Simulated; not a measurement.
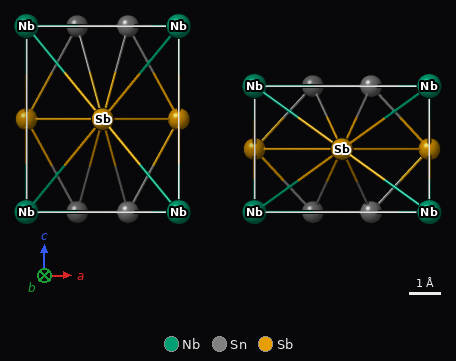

Two geometries of a crystal of NbSn₂Sb₃ (a generated structure, set up in P6/mmm) (coarse preliminary run), drawn at one scale. One is the start of a relaxation, the other its converged end. A ball-and-stick model of the cell of the calculation, seen along the b axis.

Computed with DFT PBE, scalar-relativistic, plane waves, PAW. (plane-wave cutoff 420 eV; k-point mesh 3 × 3 × 4; occupations gaussian; smearing width 0.1 eV; no spin polarisation; cell and atoms relaxed; force threshold 0.04 eV/Å; at most 70 steps)

Which of the two is the end point?

Answer. The left one is the relaxed one. No atom moves by more than 0.005 Å relative to the cell. The drawn cell changes as follows: a = b 6.598 → 5.744 Å (−12.9 %), c 4.118 → 6.077 Å (+47.6 %); the volume changes by +11.8 %. Among the contacts that change: Sb–Sn 2.805 → 3.462 Å, Sn–Sn 3.809 → 3.316 Å, Nb–Sn 3.809 → 3.316 Å, Sb–Sb 3.299 → 2.872 Å. The space group stays P6/mmm (No. 191). The energy falls by 3.171 eV per cell of the calculation in 13 accepted moves (15 points after the start). All forces vanish by symmetry, so only the cell relaxes. The pressure goes from 12.33 to 0.05 GPa. At 2 points the geometry stayed and the basis and grid were re-selected for the new cell (energy shift of 0.393 eV per cell of the calculation at most each time).

Limits of the set-up: the k-point mesh may be coarse for a cell with partly filled bands.

Time and hardware: the PBE cell relaxation behind this (6 atoms in its input) needed 55 s on one thread of Intel Xeon Platinum 8488C (Sapphire Rapids), with a peak memory of 0.54 GiB. Command: `dft run input.yaml --threads 1 --pin off --max-ram 2048MiB --backend cpu --events-out ev --progress --plain --runs-dir out`. The host was shared with other jobs. The program was a development build.
